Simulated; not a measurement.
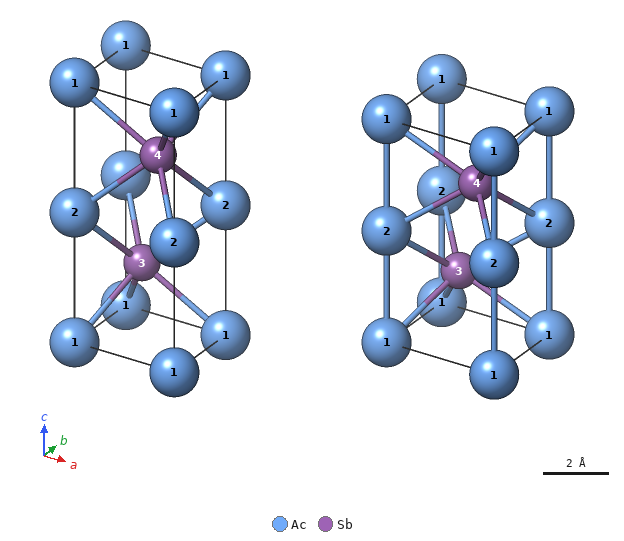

Two geometries of a crystal of AcSb (built on the NiAs type) (coarse preliminary run), drawn at one scale. One is the start of a relaxation, the other its converged end. Style: ball-and-stick. Shown: the cell of the calculation, slightly off an axis.

The calculation used DFT PBE, scalar-relativistic, plane waves, PAW. (plane-wave cutoff 600 eV; k-point mesh 4 × 4 × 4; occupations gaussian; smearing width 0.05 eV; no spin polarisation; cell relaxed at fixed volume; force threshold 0.04 eV/Å; at most 40 steps)

Q: Which of the two is the end point?

A: The left one is the relaxed one. The energy falls by 1.018 eV per cell of the calculation in 4 accepted moves (5 points after the start). All forces vanish by symmetry, so only the cell relaxes. The pressure goes from −0.58 to −1.11 GPa. At 1 point the geometry stayed and the basis and grid were re-selected for the new cell (energy shift of 0.7 meV per cell of the calculation at most each time). The atoms keep their places relative to the cell (all moves are under 0.005 Å). The drawn cell changes at constant volume: a = b 5.158 → 4.782 Å (−7.3 %), c 7.189 → 8.363 Å (+16.3 %). Near-neighbour distances that change, for instance: Ac1–Ac2 3.595 → 4.182 Å, Ac1–Sb3 3.478 → 3.463 Å. Bond angles that change, for instance: Ac1–Sb3–Ac2 62.2° → 74.3°, Sb3–Ac1–Sb4 84.3° → 92.7°, Ac1–Sb3–Ac1 95.7° → 87.3°. The space group stays P6_3/mmc (No. 194).

Time and hardware: the PBE fixed-volume relaxation behind this (4 atoms in its input) needed 79 s on 2 threads (processor not recorded). The program was a development build.
